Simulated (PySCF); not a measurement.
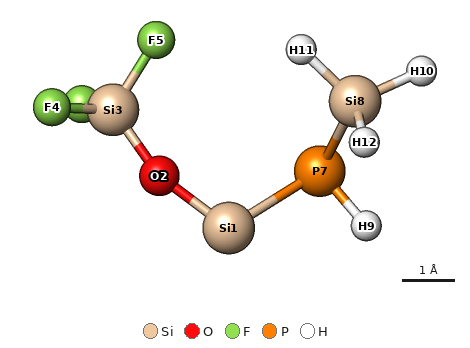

**Figure 1.** The input geometry (ball-and-stick view, seen at a tilt; atoms are numbered from 1 in the order of the input). Bond lengths as drawn: F–Si 1.56 to 1.60 Å, H–P 1.41 Å, H–Si 1.44 to 1.47 Å, O–Si 1.57 to 1.68 Å and P–Si 2.25 to 2.27 Å.

# Geometry relaxation, with input and output: Si$_{3}$PH$_{4}$OF$_{3}$ (part 1 of 2)

- system: Si$_{3}$PH$_{4}$OF$_{3}$, multiplicity 3
- method: PBE0-D3(BJ)/def2-SVP geometry optimisation, gas phase (PySCF 2.14.0)

What the program printed
```
step   0  E = -1585.65612761  max force = 0.028061
step   1  E = -1585.66147529  max force = 0.004380
step   2  E = -1585.66198976  max force = 0.002587
step   3  E = -1585.66239572  max force = 0.002549
step   4  E = -1585.66276824  max force = 0.002354
step   5  E = -1585.66312863  max force = 0.002556
step   6  E = -1585.66343318  max force = 0.001422
step   7  E = -1585.66375798  max force = 0.001644
step   8  E = -1585.66391524  max force = 0.001826
step   9  E = -1585.66419669  max force = 0.002056
step  10  E = -1585.66432724  max force = 0.001685
step  11  E = -1585.66438935  max force = 0.000978
step  12  E = -1585.66440940  max force = 0.000689
step  13  E = -1585.66442893  max force = 0.000505
step  14  E = -1585.66446132  max force = 0.000791
step  15  E = -1585.66449638  max force = 0.000968
step  16  E = -1585.66452546  max force = 0.000709
step  17  E = -1585.66455226  max force = 0.001095
step  18  E = -1585.66457724  max force = 0.001267
step  19  E = -1585.66461336  max force = 0.001354
step  20  E = -1585.66465353  max force = 0.000978
step  21  E = -1585.66468007  max force = 0.000420
step  22  E = -1585.66470156  max force = 0.000512
step  23  E = -1585.66423993  max force = 0.002896
step  24  E = -1585.66476431  max force = 0.001644
step  25  E = -1585.66478834  max force = 0.000815
step  26  E = -1585.66492211  max force = 0.000984
step  27  E = -1585.66496373  max force = 0.000235
step  28  E = -1585.66497237  max force = 0.000422
optimisation converged
```

Trajectory as extended XYZ (Å, eV, eV/Å), 29 frames, from step=0 to step=28
```
12
Properties=species:S:1:pos:R:3:forces:R:3 step=0 energy=-43147.90098
Si   -1.4506    1.0804    0.7640    0.2041   0.1381  -0.0064
O    -1.5579    0.6195   -0.8430   -0.4176   0.5509   0.8572
Si   -1.3205   -0.1455   -2.1949    1.4429  -0.1697  -0.5217
F    -1.3116    0.8491   -3.4181   -0.1996   0.5151  -0.6113
F     0.1147   -0.8554   -2.2197    0.0744  -0.0370   0.1772
F    -2.3674   -1.2741   -2.4589   -1.0530  -0.8783  -0.1858
P    -0.3213   -0.5225    1.8648   -0.2098  -0.4327  -0.0376
Si    1.8485   -0.0418    1.4152   -0.5941   0.1502   0.4908
H    -0.3803    0.1665    3.0921   -0.0257   0.1018   0.4427
H     2.6521   -0.9113    2.2838    0.3327  -0.3147   0.2299
H     2.0197   -0.3572    0.0160    0.2114  -0.1714  -0.8756
H     2.1132    1.3645    1.7156    0.2342   0.5478   0.0407
12
Properties=species:S:1:pos:R:3:forces:R:3 step=1 energy=-43148.04650
Si   -1.3011    1.0753    0.7314    0.0191   0.0737  -0.1002
O    -1.4796    0.6534   -0.8873   -0.1226   0.0578   0.2253
Si   -1.2694   -0.1469   -2.2567   -0.0045  -0.0129  -0.0580
F    -1.3194    0.8428   -3.5051    0.0636  -0.0413   0.0102
F     0.1421   -0.8961   -2.2456   -0.0205  -0.0019  -0.0682
F    -2.4077   -1.2411   -2.4709    0.0339  -0.0426  -0.0093
P    -0.3702   -0.5922    1.9563   -0.0035   0.0175   0.0329
Si    1.7781   -0.0218    1.4576    0.0140  -0.0366   0.2005
H    -0.4401    0.1050    3.2072   -0.0307  -0.0265  -0.1214
H     2.6761   -0.8824    2.2882    0.0703  -0.0110  -0.0165
H     1.9618   -0.3381    0.0185   -0.0225  -0.0095  -0.1100
H     2.0677    1.4147    1.7234    0.0035   0.0334   0.0148
12
Properties=species:S:1:pos:R:3:forces:R:3 step=2 energy=-43148.06050
Si   -1.2681    1.1079    0.6933    0.0813   0.0034  -0.0387
O    -1.4852    0.6673   -0.9133   -0.1330   0.0069   0.0411
Si   -1.3003   -0.1578   -2.2749    0.0451  -0.0192  -0.0202
F    -1.3697    0.8062   -3.5414    0.0191  -0.0013   0.0106
F     0.1129   -0.9029   -2.2899    0.0038  -0.0019  -0.0120
F    -2.4322   -1.2655   -2.4507    0.0036  -0.0026   0.0063
P    -0.3635   -0.5837    1.9099    0.0183   0.0350  -0.0196
Si    1.8083   -0.0153    1.5082    0.0114  -0.0340   0.0554
H    -0.4750    0.0898    3.1643   -0.0448  -0.0053   0.0020
H     2.6940   -0.9090    2.3211    0.0115   0.0083  -0.0215
H     2.0212   -0.2759    0.0562   -0.0125   0.0094  -0.0153
H     2.0958    1.4112    1.8340   -0.0039   0.0014   0.0120
12
Properties=species:S:1:pos:R:3:forces:R:3 step=3 energy=-43148.07155
Si   -1.2007    1.1510    0.6251    0.1214  -0.0593   0.0152
O    -1.4828    0.6878   -0.9631   -0.1311  -0.0098  -0.0786
Si   -1.3375   -0.1783   -2.3062    0.0871  -0.0180   0.0131
F    -1.4231    0.7514   -3.5963   -0.0129   0.0240  -0.0032
F     0.0680   -0.9369   -2.3432    0.0022   0.0025   0.0259
F    -2.4804   -1.2827   -2.4231   -0.0190   0.0079   0.0026
P    -0.3483   -0.5708    1.8371    0.0195   0.0583  -0.0177
Si    1.8467    0.0003    1.5836   -0.0091   0.0073  -0.0572
H    -0.5449    0.0511    3.1054   -0.0312  -0.0140   0.0474
H     2.7109   -0.9418    2.3642   -0.0232   0.0057  -0.0030
H     2.1117   -0.1627    0.1223   -0.0020   0.0083   0.0475
H     2.1189    1.4039    2.0110   -0.0018  -0.0130   0.0079
12
Properties=species:S:1:pos:R:3:forces:R:3 step=4 energy=-43148.08168
Si   -1.0876    1.1881    0.5204    0.1130  -0.0932   0.0408
O    -1.4703    0.7101   -1.0418   -0.1139  -0.0099  -0.1211
Si   -1.3908   -0.2066   -2.3582    0.0978  -0.0129   0.0290
F    -1.4834    0.6858   -3.6738   -0.0301   0.0288  -0.0149
F    -0.0115   -1.0099   -2.4142   -0.0093  -0.0011   0.0377
F    -2.5701   -1.2779   -2.4026   -0.0242   0.0179   0.0016
P    -0.3088   -0.5602    1.7380    0.0208   0.0706  -0.0102
Si    1.8947    0.0304    1.6940   -0.0173   0.0423  -0.1120
H    -0.6329   -0.0143    3.0142   -0.0073  -0.0259   0.0605
H     2.7252   -0.9611    2.4481   -0.0455   0.0004   0.0170
H     2.2537   -0.0096    0.2432    0.0144  -0.0027   0.0719
H     2.1201    1.3975    2.2495    0.0018  -0.0145  -0.0005
12
Properties=species:S:1:pos:R:3:forces:R:3 step=5 energy=-43148.09149
Si   -0.8183    1.2102    0.2875    0.0469  -0.0929   0.0654
O    -1.4193    0.7409   -1.2086   -0.0809  -0.0271  -0.0997
Si   -1.5127   -0.2591   -2.4639    0.0601   0.0083   0.0347
F    -1.5853    0.5667   -3.8238   -0.0462   0.0081  -0.0296
F    -0.2366   -1.2144   -2.5436    0.0065   0.0072   0.0342
F    -2.8039   -1.1904   -2.3720    0.0102   0.0500  -0.0277
P    -0.1613   -0.5602    1.5292    0.0195   0.0558  -0.0311
Si    1.9812    0.1072    1.9264   -0.0018   0.0828  -0.1314
H    -0.7510   -0.1714    2.7668    0.0314  -0.0401   0.0939
H     2.7522   -0.9355    2.6713   -0.0881  -0.0223   0.0303
H     2.5639    0.2858    0.5624    0.0299  -0.0206   0.0760
H     2.0294    1.3925    2.6851    0.0124  -0.0092  -0.0149
12
Properties=species:S:1:pos:R:3:forces:R:3 step=6 energy=-43148.09978
Si   -0.8845    1.1953    0.3406    0.0474  -0.0624   0.0205
O    -1.4405    0.7311   -1.1760   -0.0731  -0.0117  -0.0248
Si   -1.4877   -0.2415   -2.4539    0.0483   0.0043   0.0076
F    -1.5747    0.6089   -3.7981   -0.0132   0.0043  -0.0117
F    -0.1806   -1.1543   -2.5330   -0.0099   0.0070   0.0215
F    -2.7514   -1.2118   -2.4006   -0.0023   0.0308  -0.0133
P    -0.1968   -0.5617    1.5848    0.0077   0.0544  -0.0153
Si    1.9658    0.0901    1.8784   -0.0136   0.0378  -0.0725
H    -0.7183   -0.1369    2.8433    0.0214  -0.0379   0.0339
H     2.7191   -0.9426    2.6542   -0.0432  -0.0124   0.0320
H     2.5235    0.1915    0.4984    0.0243  -0.0144   0.0344
H     2.0648    1.4043    2.5789    0.0062   0.0002  -0.0123
12
Properties=species:S:1:pos:R:3:forces:R:3 step=7 energy=-43148.10862
Si   -0.8686    1.1617    0.3274    0.0231   0.0186  -0.0288
O    -1.4486    0.7310   -1.1925   -0.0505   0.0033   0.0846
Si   -1.5079   -0.2241   -2.4818    0.0162   0.0125  -0.0366
F    -1.5595    0.6406   -3.8194    0.0221  -0.0063   0.0180
F    -0.2274   -1.1741   -2.5480   -0.0029   0.0046  -0.0093
F    -2.8038   -1.1509   -2.4572   -0.0004  -0.0085  -0.0020
P    -0.1656   -0.5838    1.5706   -0.0035   0.0213  -0.0265
Si    1.9786    0.0969    1.9028   -0.0247  -0.0125   0.0318
H    -0.6964   -0.1865    2.8366    0.0091  -0.0287  -0.0183
H     2.6727   -0.9228    2.7470    0.0046  -0.0010   0.0259
H     2.6099    0.1578    0.5560    0.0083  -0.0157  -0.0242
H     2.0548    1.4265    2.5752   -0.0014   0.0124  -0.0145
12
Properties=species:S:1:pos:R:3:forces:R:3 step=8 energy=-43148.11290
Si   -0.8499    1.1493    0.3157    0.0272   0.0621  -0.0331
O    -1.4574    0.7395   -1.1991   -0.0605  -0.0037   0.0939
Si   -1.5152   -0.2008   -2.4995    0.0149   0.0160  -0.0469
F    -1.5713    0.6786   -3.8271    0.0282  -0.0046   0.0126
F    -0.2309   -1.1443   -2.5755    0.0028  -0.0095  -0.0152
F    -2.8086   -1.1308   -2.4860   -0.0020  -0.0137   0.0064
P    -0.1517   -0.5990    1.5512   -0.0151  -0.0073  -0.0389
Si    1.9813    0.0854    1.9248   -0.0126  -0.0265   0.0709
H    -0.6962   -0.2218    2.8175    0.0005  -0.0225  -0.0145
H     2.6230   -0.9150    2.8323    0.0201   0.0125   0.0119
H     2.6689    0.0965    0.6049   -0.0025  -0.0165  -0.0319
H     2.0463    1.4347    2.5578   -0.0010   0.0138  -0.0152
12
Properties=species:S:1:pos:R:3:forces:R:3 step=9 energy=-43148.12055
Si   -0.7713    1.1370    0.2604    0.0409   0.1057  -0.0097
O    -1.4668    0.7680   -1.2267   -0.0692  -0.0254   0.0619
Si   -1.5326   -0.1522   -2.5427    0.0207   0.0132  -0.0406
F    -1.5956    0.7471   -3.8561    0.0243   0.0007  -0.0013
F    -0.2493   -1.0948   -2.6413    0.0108  -0.0202  -0.0158
F    -2.8270   -1.0810   -2.5348   -0.0016  -0.0095   0.0105
P    -0.1077   -0.6313    1.4759   -0.0354  -0.0530  -0.0460
Si    1.9849    0.0621    2.0017    0.0046  -0.0161   0.0845
H    -0.7195   -0.3256    2.7306   -0.0093  -0.0082   0.0039
H     2.5082   -0.8933    3.0268    0.0259   0.0183  -0.0072
H     2.8025   -0.0077    0.7597   -0.0117  -0.0146  -0.0264
H     2.0125    1.4442    2.5635   -0.0001   0.0089  -0.0137
12
Properties=species:S:1:pos:R:3:forces:R:3 step=10 energy=-43148.12411
Si   -0.7463    1.1377    0.2506    0.0480   0.0866   0.0043
O    -1.4783    0.7887   -1.2238   -0.0681  -0.0382   0.0069
Si   -1.5193   -0.1122   -2.5562    0.0329   0.0034  -0.0154
F    -1.5732    0.8054   -3.8570    0.0123   0.0015  -0.0061
F    -0.2271   -1.0429   -2.6562    0.0040  -0.0083  -0.0048
F    -2.8048   -1.0531   -2.5743   -0.0055   0.0048   0.0101
P    -0.1071   -0.6552    1.4414   -0.0300  -0.0557  -0.0226
Si    1.9695    0.0344    2.0292    0.0170  -0.0036   0.0492
H    -0.7428   -0.3891    2.6937   -0.0164   0.0043   0.0060
H     2.4307   -0.8735    3.1245    0.0220   0.0112  -0.0138
H     2.8378   -0.1123    0.8276   -0.0144  -0.0057  -0.0071
H     1.9992    1.4444    2.5175   -0.0018  -0.0004  -0.0066
12
Properties=species:S:1:pos:R:3:forces:R:3 step=11 energy=-43148.12580
Si   -0.7342    1.1492    0.2475    0.0403   0.0353   0.0040
O    -1.4811    0.8015   -1.2207   -0.0503  -0.0274  -0.0142
Si   -1.5031   -0.0978   -2.5556    0.0294   0.0013   0.0023
F    -1.5447    0.8207   -3.8562    0.0028  -0.0004  -0.0045
F    -0.2077   -1.0253   -2.6455   -0.0014   0.0008   0.0043
F    -2.7858   -1.0425   -2.5848   -0.0041   0.0099   0.0010
P    -0.1189   -0.6628    1.4259   -0.0107  -0.0296   0.0048
Si    1.9552    0.0209    2.0381    0.0105   0.0041   0.0011
H    -0.7687   -0.4136    2.6749   -0.0104   0.0103   0.0046
H     2.4110   -0.8705    3.1482    0.0055  -0.0005  -0.0076
H     2.8291   -0.1467    0.8426   -0.0092   0.0007   0.0031
H     1.9873    1.4390    2.5024   -0.0025  -0.0046   0.0013
12
Properties=species:S:1:pos:R:3:forces:R:3 step=12 energy=-43148.12634
Si   -0.7369    1.1598    0.2533    0.0285  -0.0056  -0.0060
O    -1.4831    0.8068   -1.2149   -0.0354  -0.0092  -0.0059
Si   -1.4872   -0.0963   -2.5477    0.0211   0.0031   0.0036
F    -1.5158    0.8178   -3.8518   -0.0018  -0.0015  -0.0017
F    -0.1888   -1.0210   -2.6213   -0.0029   0.0017   0.0073
F    -2.7679   -1.0435   -2.5866   -0.0027   0.0083  -0.0037
P    -0.1387   -0.6615    1.4307    0.0008  -0.0040   0.0177
Si    1.9435    0.0143    2.0299    0.0019   0.0059  -0.0230
H    -0.7863   -0.4073    2.6802   -0.0017   0.0111   0.0009
H     2.4199   -0.8780    3.1301   -0.0047  -0.0068  -0.0006
H     2.7985   -0.1510    0.8204   -0.0028   0.0025   0.0055
H     1.9811    1.4322    2.4946   -0.0003  -0.0057   0.0060
12
Properties=species:S:1:pos:R:3:forces:R:3 step=13 energy=-43148.12687
Si   -0.7294    1.1653    0.2493    0.0157  -0.0205  -0.0095
O    -1.4861    0.8095   -1.2140   -0.0229   0.0028   0.0139
Si   -1.4785   -0.0960   -2.5450    0.0112   0.0044  -0.0066
F    -1.5016    0.8150   -3.8514   -0.0013  -0.0015  -0.0006
F    -0.1767   -1.0166   -2.6083   -0.0013  -0.0023   0.0060
F    -2.7566   -1.0463   -2.5897   -0.0022   0.0047  -0.0042
P    -0.1514   -0.6577    1.4360    0.0038   0.0047   0.0157
Si    1.9364    0.0088    2.0279   -0.0032   0.0062  -0.0260
H    -0.7994   -0.3938    2.6835    0.0049   0.0129  -0.0010
H     2.4234   -0.8902    3.1177   -0.0095  -0.0089   0.0029
H     2.7799   -0.1494    0.8097    0.0025   0.0016   0.0029
H     1.9783    1.4237    2.5010    0.0022  -0.0040   0.0064
12
Properties=species:S:1:pos:R:3:forces:R:3 step=14 energy=-43148.12776
Si   -0.7220    1.1676    0.2470   -0.0023  -0.0224  -0.0148
O    -1.4985    0.8102   -1.2070   -0.0078   0.0123   0.0407
Si   -1.4658   -0.0916   -2.5405   -0.0017   0.0064  -0.0218
F    -1.4768    0.8218   -3.8456    0.0013  -0.0029   0.0012
F    -0.1571   -1.0029   -2.5865   -0.0011  -0.0078   0.0011
F    -2.7378   -1.0488   -2.6057   -0.0040  -0.0027  -0.0013
P    -0.1752   -0.6520    1.4545    0.0041   0.0128   0.0081
Si    1.9263   -0.0047    2.0183   -0.0048   0.0014  -0.0149
H    -0.8120   -0.3593    2.7016    0.0113   0.0125  -0.0057
H     2.4247   -0.9126    3.0955   -0.0084  -0.0076   0.0052
H     2.7486   -0.1621    0.7861    0.0078  -0.0004  -0.0011
H     1.9840    1.4069    2.4992    0.0055  -0.0016   0.0033
12
Properties=species:S:1:pos:R:3:forces:R:3 step=15 energy=-43148.12871
Si   -0.7072    1.1630    0.2366   -0.0134  -0.0016  -0.0134
O    -1.5143    0.8055   -1.2017    0.0023   0.0023   0.0498
Si   -1.4671   -0.0871   -2.5417   -0.0105   0.0083  -0.0278
F    -1.4744    0.8341   -3.8413    0.0050  -0.0043   0.0015
F    -0.1527   -0.9904   -2.5832   -0.0011  -0.0110  -0.0024
F    -2.7336   -1.0503   -2.6227   -0.0041  -0.0049   0.0029
P    -0.1857   -0.6452    1.4707    0.0024   0.0098  -0.0032
Si    1.9259   -0.0172    2.0160   -0.0039  -0.0036   0.0033
H    -0.8126   -0.3208    2.7151    0.0127   0.0101  -0.0058
H     2.4216   -0.9328    3.0879   -0.0044  -0.0039   0.0039
H     2.7391   -0.1782    0.7786    0.0086  -0.0030  -0.0057
H     1.9994    1.3918    2.5026    0.0064   0.0019  -0.0030
12
Properties=species:S:1:pos:R:3:forces:R:3 step=16 energy=-43148.12950
Si   -0.7062    1.1557    0.2356   -0.0116   0.0262  -0.0136
O    -1.5389    0.7936   -1.1873    0.0026  -0.0191   0.0364
Si   -1.4772   -0.0843   -2.5377   -0.0099   0.0095  -0.0167
F    -1.4784    0.8500   -3.8281    0.0056  -0.0045   0.0001
F    -0.1580   -0.9809   -2.5773   -0.0047  -0.0092  -0.0045
F    -2.7385   -1.0524   -2.6395   -0.0047  -0.0039   0.0067
P    -0.1934   -0.6362    1.4952    0.0004   0.0100  -0.0095
Si    1.9336   -0.0292    2.0018    0.0002  -0.0109   0.0209
H    -0.7945   -0.2706    2.7408    0.0083   0.0010  -0.0042
H     2.4278   -0.9484    3.0719    0.0043   0.0024   0.0003
H     2.7310   -0.2044    0.7562    0.0043  -0.0053  -0.0064
H     2.0311    1.3795    2.4851    0.0053   0.0038  -0.0095
```

The PBE0-D3(BJ)/def2-SVP geometry optimisation behind this (12 atoms in its input) took 8 min of wall time on one thread of Intel Xeon 6975P-C, with a peak memory of 0.8 GiB. The host was shared, so the time is rough.
